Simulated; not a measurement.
GdO: geometry relaxation (part 1 of 2)

The run: geometry relaxation of GdO (F-43m, 2 atoms in the cell). Method and program: DFT PBE, scalar-relativistic, plane waves, PAW, spin-polarised.

The structure was built on a prototype by a generator; it need not be a known phase. Figures and captions count atoms from 1; the log counts them from 0 in places.

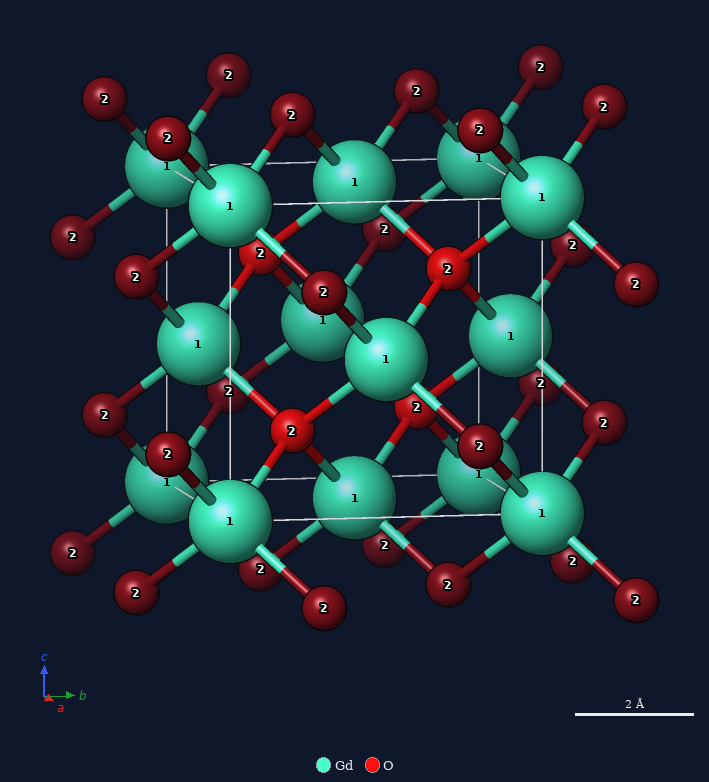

The input geometry (ball-and-stick view of the cell 4 times as large as that of the calculation, set on its symmetry axes, seen slightly off an axis; neighbours outside the cell are drawn fainter; atoms are numbered from 1 in the order of the input). An atom can appear more than once, as a periodic image.

Input file:
```yaml
crystal:
  lattice:
    - [0.0, 2.7, 2.7]
    - [2.7, 0.0, 2.7]
    - [2.7, 2.7, 0.0]
  atoms:
    - { symbol: Gd, position: [0.0, 0.0, 0.0], spin: 7.5 }
    - { symbol: O, position: [0.25, 0.25, 0.25] }
basis:
  ecutwfc: 420
kpoints:
  mp_grid: { grid: [14, 14, 14] }
hamiltonian:
  xc: pbe
scf:
  occupations: { method: gaussian, width: 0.1 }
output:
  forces: true
  stress: true
  eigenvalues: true
  populations: true
  write_density: true
  write_potential: true
  elf: true
  volumetric_format: npy
magnetization:
  spin_polarized: true
relax:
  adjacent_minimum: "off"
  f_tol: 0.005
  max_steps: 80
  cell: { stress_tol: 0.05 }
```

Launched with:
```bash
dft run input.yaml --threads 2 --pin off --max-ram 5632MiB --backend cpu --events-out ev --progress --plain --runs-dir out
```

The program's output:
```
Gd: projections on atomic orbitals take those of the free atom [Kr 4d10] 4f7 5s2 5p6 5d1 6s2, of charge +0.00 (hamiltonian.pseudopotentials.projection_atoms); the dataset's partial waves leave at most 2.5e-4 of an orbital's norm unspanned inside its sphere
Engine: dft, x86_64-unknown-linux-gnu
Pseudopotentials: kind: paw
Pseudopotential: Gd, paw, valence charge 18, recommended cutoff 420 eV (normal), Gd.paw
Pseudopotential: O, paw, valence charge 6, recommended cutoff 420 eV (normal), O.paw
Functional definition: PBE
  parameter kappa = 0.804
  parameter beta = 0.06672455060314922
  exchange = pbe_x(kappa = kappa, mu = beta*pi^2/3)
  correlation = pbe_c(beta = beta)
Crystal: 2 atoms, lattice volume = 39.366 Å³
Basis set: ecut = 420 eV, 749 PW (Γ), exchange–correlation on 54×54×54 points (8 copies of the dense FFT grid, shifted against one another)
Bands: 20, of which v1, the nominal top of the filled ones, is band 12 counted from 1 (11 counted from 0)
Symmetry: 24 space group operations
Space group: F-43m (ITA 216), of the structure as read, at distance tolerance 3.4e-5 Å
Magnetic group: BNS 216.74 (UNI 1576), of the structure as read, at distance tolerance 3.4e-5 Å
k-points: 104 of 2744 (time reversal used)
Non-local potential: Gd, projectors of the file, l = 0: 3, l = 1: 2, l = 2: 2, l = 3: 3
Non-local potential: O, projectors of the file, l = 0: 2, l = 1: 2, l = 2: 1
PAW form: soft (Blöchl's): semilocal exchange-correlation on the pseudo side does not see the compensation charge
PAW one-centre angular grid: Gd, 590 points (default); XC on 64 Gauss nodes
PAW one-centre angular grid: O, 110 points (default); XC on 64 Gauss nodes
Initial density: superposition of atomic densities (chi_scale 0.1, normalization cell, long waves kept (reshape's long-wave potential 0.00 eV rms))
Starting moments: Σ|m| = 7.5 μB on 1 of 2 sites
Initial wavefunctions: pseudopotential atomic-orbital guess
Functional: x = pbe(κ = 0.804, μ = 0.2195149727645171), c = pbe(β = 0.06672455060314922)
SCF iter   1: F=—  HF=-9903.094305 eV  |F-HF|=—  |Δ(HF+E_count)|=         —  Δρ=5.47e-2 (↑5.47e-2 ↓4.13e-2)  dr2=3.38e0  dr2_m=6.77e-2  M=6.891 μB ∫|m|=7.038 μB  β_m=0.30  ethr=3.10e-3  ⟨swp⟩=5.0  Hψ=17138  notcnv=0
Mixer restart at iter 1: flushing history
preconditioner: auto → Kerker (q_TF=auto, 2.512 Å⁻¹)  [metal: Δε(μ)=0.009 eV  Ē_g=12.645 eV  σ=0.100 eV  W_gap=0.05  n_scr=14 (ndim 8)  ℏωp=27.8 eV  f_vac=0.000  D(μ)=4.36/eV (n_scr^D=58)]
spin=Collinear: Kerker preconditioning applied to the charge; magnetization (m = ρ↑ − ρ↓) channel mixes plain (no charge-response kernel on spin).
SCF iter   2: F=—  HF=-9902.547489 eV  |F-HF|=—  |Δ(HF+E_count)|=   5.47e-1  Δρ=2.29e-2 (↑2.29e-2 ↓1.81e-2)  dr2=6.36e-1  dr2_m=3.36e-2  M=6.931 μB ∫|m|=7.050 μB  β_m=0.38  ethr=3.10e-3  ⟨swp⟩=3.2  Hψ=9857  notcnv=0  defer=137
SCF iter   3: F=—  HF=-9902.473099 eV  |F-HF|=—  |Δ(HF+E_count)|=   7.44e-2  Δρ=1.12e-2 (↑1.06e-2 ↓1.12e-2)  dr2=1.98e-1  dr2_m=1.19e-2  M=6.961 μB ∫|m|=7.067 μB  β_m=0.69  ethr=2.65e-3  ⟨swp⟩=2.3  Hψ=6950  notcnv=0  defer=178
SCF iter   4: F=—  HF=-9902.458930 eV  |F-HF|=—  |Δ(HF+E_count)|=   1.42e-2  Δρ=6.84e-3 (↑3.46e-3 ↓6.84e-3)  dr2=2.55e-2  dr2_m=3.28e-3  M=7.085 μB ∫|m|=7.172 μB  β_m=0.84  ethr=8.26e-4  ⟨swp⟩=2.7  Hψ=8414  notcnv=0  defer=178
SCF iter   5: F=—  HF=-9902.498207 eV  |F-HF|=—  |Δ(HF+E_count)|=   3.93e-2  Δρ=4.95e-3 (↑3.34e-3 ↓4.95e-3)  dr2=9.88e-3  dr2_m=4.37e-3  M=7.186 μB ∫|m|=7.264 μB  β_m=0.92  ethr=1.06e-4  ⟨swp⟩=2.5  Hψ=9354  notcnv=0  defer=172
SCF iter   6: F=—  HF=-9902.520598 eV  |F-HF|=—  |Δ(HF+E_count)|=   2.24e-2  Δρ=3.68e-3 (↑1.88e-3 ↓3.68e-3)  dr2=5.11e-3  dr2_m=1.91e-3  M=7.340 μB ∫|m|=7.403 μB  β_m=0.96  ethr=4.12e-5  ⟨swp⟩=2.0  Hψ=7726  notcnv=0  defer=172
SCF iter   7: F=—  HF=-9902.532692 eV  |F-HF|=—  |Δ(HF+E_count)|=   1.21e-2  Δρ=1.98e-3 (↑1.08e-3 ↓1.98e-3)  dr2=1.53e-3  dr2_m=6.25e-4  M=7.454 μB ∫|m|=7.500 μB  β_m=0.98  ethr=2.13e-5  ⟨swp⟩=2.0  Hψ=7726  notcnv=0  defer=172
SCF iter   8: F=—  HF=-9902.536117 eV  |F-HF|=—  |Δ(HF+E_count)|=   3.43e-3  Δρ=4.42e-4 (↑2.89e-4 ↓4.42e-4)  dr2=9.00e-5  dr2_m=3.09e-5  M=7.556 μB ∫|m|=7.587 μB  β_m=0.99  ethr=6.39e-6  ⟨swp⟩=2.2  Hψ=8678  notcnv=0  defer=177
SCF iter   9: F=—  HF=-9902.536478 eV  |F-HF|=—  |Δ(HF+E_count)|=   3.61e-4  Δρ=1.53e-4 (↑1.18e-4 ↓1.53e-4)  dr2=9.90e-6  dr2_m=5.06e-6  M=7.555 μB ∫|m|=7.585 μB  β_m=1.00  ethr=3.75e-7  ⟨swp⟩=2.2  Hψ=6835  notcnv=0  defer=177
SCF iter  10: F=—  HF=-9902.536563 eV  |F-HF|=—  |Δ(HF+E_count)|=   8.48e-5  Δρ=4.25e-5 (↑2.74e-5 ↓4.25e-5)  dr2=7.48e-7  dr2_m=2.91e-7  M=7.545 μB ∫|m|=7.577 μB  β_m=1.00  ethr=4.12e-8  ⟨swp⟩=2.2  Hψ=6881  notcnv=0  defer=177
SCF iter  11: F=—  HF=-9902.536566 eV  |F-HF|=—  |Δ(HF+E_count)|=   3.20e-6  Δρ=8.16e-6 (↑8.16e-6 ↓7.29e-6)  dr2=4.94e-8  dr2_m=1.29e-8  M=7.542 μB ∫|m|=7.574 μB  β_m=1.00  ethr=3.12e-9  ⟨swp⟩=3.0  Hψ=7365  notcnv=0  defer=177
iter 12 did not close the SCF: its close was put off until two iterations running show no level that it waits for move by more than its bar (scf_convergence_deferred on its scf_iter line)
SCF iter  12: F=-9902.536567 eV  HF=-9902.536567 eV  |F-HF|=6.27e-9  |Δ(HF+E_count)|=   7.66e-8  Δρ=4.25e-6 (↑3.24e-6 ↓4.25e-6)  dr2=1.37e-8  dr2_m=2.21e-9  M=7.543 μB ∫|m|=7.575 μB  β_m=0.89  ethr=2.06e-10  ⟨swp⟩=9.9  Hψ=27465  notcnv=0
SCF iter  13: F=-9902.536567 eV  HF=-9902.536567 eV  |F-HF|=1.40e-9  |Δ(HF+E_count)|=   4.11e-9  Δρ=2.39e-6 (↑1.46e-6 ↓2.39e-6)  dr2=2.17e-9  dr2_m=8.56e-10  M=7.543 μB ∫|m|=7.575 μB  ethr=5.73e-11  ⟨swp⟩=6.0  Hψ=22503  notcnv=0
SCF 1 converged in 13 iterations: F = -9902.536567 eV  dr2 = 2.17e-9
  greatest PAW one-centre occupation: 0.999 electrons in one spin orbital (limit 2), on the Gd atom at site 0 (counted from 0), in its partial waves of l = 0
relax step   1: F+E_penalty+E_count = -9902.53656652 eV  Δ(F+E_penalty+E_count) = +0.000e0 eV  max|allowed force component| = 1.850e-16 eV/Å  Δτ_max = 0.0000 Å  P = -0.657 GPa  Ω = 39.366 Å³  (13 SCF iters, dr2 threshold 1.00e-7 eV, accepted)
Crystal: 2 atoms, lattice volume = 38.951 Å³
Initial density: handed on by an earlier stage of this run
Starting moments: Σ|m| = 7.5 μB on 1 of 2 sites; this step starts from the density that it was given
Initial wavefunctions: those handed on with the density
iter 1 solved again at ethr=6.90e-7 eV; its pass at ethr=3.10e-3 eV (dr2=1.66e-4 eV) is discarded
SCF iter   1: F=—  HF=-9902.537350 eV  |F-HF|=—  |Δ(HF+E_count)|=         —  Δρ=2.02e-3 (↑1.43e-3 ↓2.02e-3)  dr2=1.67e-4  dr2_m=1.01e-3  M=7.547 μB ∫|m|=7.580 μB  β_m=0.65  ethr=6.90e-7  ⟨swp⟩=2.0  Hψ=22348  notcnv=0
preconditioner: auto → Kerker (q_TF=auto, 2.517 Å⁻¹)  [metal: Δε(μ)=0.001 eV  Ē_g=12.921 eV  σ=0.100 eV  W_gap=0.01  n_scr=14 (ndim 8)  ℏωp=27.9 eV  f_vac=0.013  D(μ)=2.13/eV (n_scr^D=14)]
spin=Collinear: Kerker preconditioning applied to the charge; magnetization (m = ρ↑ − ρ↓) channel mixes plain (no charge-response kernel on spin).
SCF iter   2: F=—  HF=-9902.537692 eV  |F-HF|=—  |Δ(HF+E_count)|=   3.42e-4  Δρ=7.50e-4 (↑7.50e-4 ↓7.09e-4)  dr2=4.71e-5  dr2_m=1.84e-4  M=7.545 μB ∫|m|=7.578 μB  β_m=0.64  ethr=6.90e-7  ⟨swp⟩=2.0  Hψ=6577  notcnv=0
SCF iter   3: F=—  HF=-9902.537780 eV  |F-HF|=—  |Δ(HF+E_count)|=   8.84e-5  Δρ=2.60e-4 (↑1.69e-4 ↓2.60e-4)  dr2=3.51e-5  dr2_m=7.19e-6  M=7.546 μB ∫|m|=7.578 μB  β_m=0.56  ethr=1.96e-7  ⟨swp⟩=2.3  Hψ=6905  notcnv=0
SCF iter   4: F=—  HF=-9902.537769 eV  |F-HF|=—  |Δ(HF+E_count)|=   1.12e-5  Δρ=5.94e-5 (↑4.38e-5 ↓5.94e-5)  dr2=5.12e-6  dr2_m=3.06e-7  M=7.545 μB ∫|m|=7.577 μB  β_m=0.78  ethr=1.46e-7  ⟨swp⟩=2.0  Hψ=6130  notcnv=0
SCF iter   5: F=—  HF=-9902.537770 eV  |F-HF|=—  |Δ(HF+E_count)|=   1.37e-6  Δρ=1.90e-5 (↑1.90e-5 ↓1.81e-5)  dr2=9.61e-7  dr2_m=3.55e-9  M=7.545 μB ∫|m|=7.577 μB  β_m=0.89  ethr=2.13e-8  ⟨swp⟩=2.5  Hψ=6365  notcnv=0
SCF iter   6: F=—  HF=-9902.537771 eV  |F-HF|=—  |Δ(HF+E_count)|=   4.28e-7  Δρ=2.39e-5 (↑1.43e-5 ↓2.39e-5)  dr2=3.40e-7  dr2_m=3.01e-8  M=7.545 μB ∫|m|=7.577 μB  β_m=0.86  ethr=4.00e-9  ⟨swp⟩=2.1  Hψ=6272  notcnv=0
SCF iter   7: F=-9902.537771 eV  HF=-9902.537771 eV  |F-HF|=5.77e-8  |Δ(HF+E_count)|=   2.29e-8  Δρ=1.53e-5 (↑5.83e-6 ↓1.53e-5)  dr2=1.16e-7  dr2_m=2.01e-8  M=7.545 μB ∫|m|=7.577 μB  ethr=8.33e-10  ⟨swp⟩=9.4  Hψ=26601  notcnv=0
SCF 2 converged in 7 iterations: F = -9902.537771 eV  dr2 = 1.16e-7
relax step   2: F+E_penalty+E_count = -9902.53777056 eV  Δ(F+E_penalty+E_count) = -1.204e-3 eV  max|allowed force component| = 1.619e-16 eV/Å  Δτ_max = 0.0000 Å  P = +0.376 GPa  Ω = 38.951 Å³  energy of the carried Pulay correction = +8.294e-4 eV  (7 SCF iters, dr2 threshold 2.00e-7 eV, accepted)
Crystal: 2 atoms, lattice volume = 39.101 Å³
iter 1 solved again at ethr=9.53e-8 eV; its pass at ethr=3.10e-3 eV (dr2=2.29e-5 eV) is discarded
SCF iter   1: F=—  HF=-9902.537589 eV  |F-HF|=—  |Δ(HF+E_count)|=         —  Δρ=7.32e-4 (↑5.18e-4 ↓7.32e-4)  dr2=2.16e-5  dr2_m=1.34e-4  M=7.543 μB ∫|m|=7.575 μB  β_m=0.65  ethr=9.53e-8  ⟨swp⟩=2.0  Hψ=21935  notcnv=0
preconditioner: auto → Kerker (q_TF=auto, 2.515 Å⁻¹)  [metal: Δε(μ)=0.002 eV  Ē_g=12.908 eV  σ=0.100 eV  W_gap=0.01  n_scr=14 (ndim 8)  ℏωp=27.9 eV  f_vac=0.017  D(μ)=2.15/eV (n_scr^D=14)]
spin=Collinear: Kerker preconditioning applied to the charge; magnetization (m = ρ↑ − ρ↓) channel mixes plain (no charge-response kernel on spin).
SCF iter   2: F=—  HF=-9902.537634 eV  |F-HF|=—  |Δ(HF+E_count)|=   4.55e-5  Δρ=2.74e-4 (↑2.74e-4 ↓2.53e-4)  dr2=6.26e-6  dr2_m=2.40e-5  M=7.544 μB ∫|m|=7.575 μB  β_m=0.64  ethr=8.98e-8  ⟨swp⟩=2.0  Hψ=6576  notcnv=0
SCF iter   3: F=—  HF=-9902.537645 eV  |F-HF|=—  |Δ(HF+E_count)|=   1.12e-5  Δρ=1.03e-4 (↑6.19e-5 ↓1.03e-4)  dr2=3.88e-6  dr2_m=1.44e-6  M=7.543 μB ∫|m|=7.576 μB  β_m=0.58  ethr=2.61e-8  ⟨swp⟩=2.1  Hψ=6549  notcnv=0
SCF iter   4: F=—  HF=-9902.537645 eV  |F-HF|=—  |Δ(HF+E_count)|=   8.35e-7  Δρ=2.00e-5 (↑1.57e-5 ↓2.00e-5)  dr2=5.95e-7  dr2_m=3.96e-8  M=7.544 μB ∫|m|=7.576 μB  β_m=0.79  ethr=1.62e-8  ⟨swp⟩=2.0  Hψ=6144  notcnv=0
SCF iter   5: F=—  HF=-9902.537645 eV  |F-HF|=—  |Δ(HF+E_count)|=   1.70e-7  Δρ=7.76e-6 (↑6.75e-6 ↓7.76e-6)  dr2=1.27e-7  dr2_m=1.66e-9  M=7.544 μB ∫|m|=7.576 μB  β_m=0.89  ethr=2.48e-9  ⟨swp⟩=2.1  Hψ=5525  notcnv=0
SCF iter   6: F=-9902.537645 eV  HF=-9902.537645 eV  |F-HF|=2.48e-8  |Δ(HF+E_count)|=   4.60e-8  Δρ=7.19e-6 (↑7.19e-6 ↓5.52e-6)  dr2=4.95e-8  dr2_m=4.83e-10  M=7.544 μB ∫|m|=7.576 μB  ethr=5.29e-10  ⟨swp⟩=6.5  Hψ=24701  notcnv=0
SCF 3 converged in 6 iterations: F = -9902.537645 eV  dr2 = 4.95e-8
relax step   3: F+E_penalty+E_count = -9902.53764474 eV  Δ(F+E_penalty+E_count) = +1.258e-4 eV  max|allowed force component| = 1.527e-16 eV/Å  Δτ_max = 0.0000 Å  P = -0.003 GPa  Ω = 39.101 Å³  energy of the carried Pulay correction = +5.287e-4 eV  (6 SCF iters, dr2 threshold 2.00e-7 eV, accepted)
Initial wavefunctions: pseudopotential atomic-orbital guess (no wavefunctions were taken with the density)
iter 1 solved again at ethr=1.95e-8 eV; its pass at ethr=3.10e-3 eV (dr2=4.69e-6 eV) is discarded
SCF iter   1: F=—  HF=-9902.537119 eV  |F-HF|=—  |Δ(HF+E_count)|=         —  Δρ=1.95e-5 (↑1.91e-5 ↓1.95e-5)  dr2=8.30e-8  dr2_m=7.56e-9  M=7.544 μB ∫|m|=7.576 μB  β_m=0.65  ethr=1.95e-8  ⟨swp⟩=3.4  Hψ=29860  notcnv=0
preconditioner: auto → Kerker (q_TF=auto, 2.515 Å⁻¹)  [metal: Δε(μ)=0.003 eV  Ē_g=12.905 eV  σ=0.100 eV  W_gap=0.02  n_scr=14 (ndim 8)  ℏωp=27.9 eV  f_vac=0.016  D(μ)=2.15/eV (n_scr^D=14)]
spin=Collinear: Kerker preconditioning applied to the charge; magnetization (m = ρ↑ − ρ↓) channel mixes plain (no charge-response kernel on spin).
SCF iter   2: F=—  HF=-9902.537119 eV  |F-HF|=—  |Δ(HF+E_count)|=   3.35e-7  Δρ=8.19e-6 (↑8.19e-6 ↓8.13e-6)  dr2=4.07e-8  dr2_m=1.37e-9  M=7.544 μB ∫|m|=7.576 μB  β_m=0.60  ethr=3.46e-10  ⟨swp⟩=2.1  Hψ=6266  notcnv=0
SCF iter   3: F=—  HF=-9902.537119 eV  |F-HF|=—  |Δ(HF+E_count)|=   2.45e-8  Δρ=3.94e-6 (↑3.81e-6 ↓3.94e-6)  dr2=7.58e-9  dr2_m=2.97e-10  M=7.544 μB ∫|m|=7.576 μB  β_m=0.67  ethr=1.69e-10  ⟨swp⟩=2.0  Hψ=5532  notcnv=0
SCF iter   4: F=—  HF=-9902.537119 eV  |F-HF|=—  |Δ(HF+E_count)|=   8.75e-9  Δρ=9.96e-7 (↑7.67e-7 ↓9.96e-7)  dr2=1.99e-9  dr2_m=3.20e-11  M=7.544 μB ∫|m|=7.576 μB  β_m=0.84  ethr=3.16e-11  ⟨swp⟩=2.1  Hψ=5860  notcnv=0
SCF iter   5: F=—  HF=-9902.537119 eV  |F-HF|=—  |Δ(HF+E_count)|=   1.59e-9  Δρ=8.70e-7 (↑8.70e-7 ↓6.87e-7)  dr2=6.98e-10  dr2_m=7.98e-12  M=7.544 μB ∫|m|=7.576 μB  β_m=0.67  ethr=8.28e-12  ⟨swp⟩=2.0  Hψ=6524  notcnv=0
SCF iter   6: F=—  HF=-9902.537119 eV  |F-HF|=—  |Δ(HF+E_count)|=  1.29e-10  Δρ=2.00e-7 (↑1.42e-7 ↓2.00e-7)  dr2=1.85e-11  dr2_m=1.64e-12  M=7.544 μB ∫|m|=7.576 μB  β_m=0.75  ethr=2.91e-12  ⟨swp⟩=2.0  Hψ=5661  notcnv=0
SCF iter   7: F=-9902.537119 eV  HF=-9902.537119 eV  |F-HF|=0.00e0  |Δ(HF+E_count)|=  1.82e-11  Δρ=8.27e-8 (↑4.62e-8 ↓8.27e-8)  dr2=1.67e-12  dr2_m=9.69e-13  M=7.544 μB ∫|m|=7.576 μB  ethr=1.00e-12  ⟨swp⟩=4.9  Hψ=17842  notcnv=0
SCF 4 converged in 7 iterations: F = -9902.537119 eV  dr2 = 1.67e-12
relax step   4: F+E_penalty+E_count = -9902.53711868 eV  Δ(F+E_penalty+E_count) = +5.261e-4 eV  max|allowed force component| = 1.804e-16 eV/Å  Δτ_max = 0.0000 Å  P = -0.025 GPa  Ω = 39.101 Å³  stress off target by 2.49e-2 GPa  SCF on the basis re-selected at this cell (its energy is not comparable with the rows above)  (7 SCF iters)
```

Time and hardware: the PBE cell relaxation behind this (2 atoms in its input) took 41 s of wall time on 2 threads of Intel Xeon 6975P-C (Granite Rapids), with a peak memory of 0.52 GiB. The host was shared with other jobs. The program was a development build.
